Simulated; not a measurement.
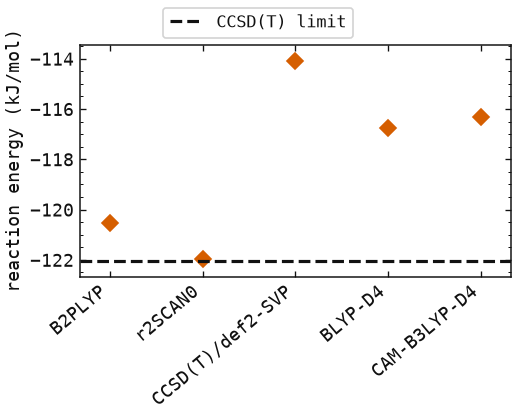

Electronic reaction energy of SnH₄S ([SH][SnH3]) + CH₅BS₂ (BSCS) → SnH₄S₂ ([SH][SnH2][SH]) + CH₅BS (BSC) (SMILES in brackets) at several levels (functionals in def2-TZVPP unless a basis is named), isolated molecules at PBE0-D4 triple-zeta geometries, minima by their frequencies, no zero-point or thermal terms. The line is frozen-core CCSD(T) at the basis limit (MP2 extrapolated from triple and quadruple zeta, plus CCSD(T) less MP2 in a smaller set). B2PLYP holds a correlation term that converges slowly with the basis, so part of the distance to the limit is basis error. No dispersion term is added to B2PLYP and r2SCAN0. The distance of CCSD(T)/def2-SVP to the limit includes basis error. Core potentials past Kr. The limit lies 5.8 kJ/mol from CCSD(T)/def2-TZVPP, so the line itself is uncertain by a part of that.

> What range do the values span, the line included?

From −122.0 kJ/mol (CCSD(T) limit) to −114.1 kJ/mol (CCSD(T)/def2-SVP).

> Give the values.

```
           level  kJ/mol  less CCSD(T) limit
          B2PLYP  −120.5                 1.5
         r2SCAN0  −122.0                 0.1
CCSD(T)/def2-SVP  −114.1                 8.0
         BLYP-D4  −116.8                 5.3
    CAM-B3LYP-D4  −116.3                 5.7
   CCSD(T) limit  −122.0                 0.0
```

Caveats: outer-core shells are correlated without core-valence functions, which makes the correlated values less sure; spin-orbit coupling is left out, and with Sn it can shift these values; one conformer of each flexible molecule.
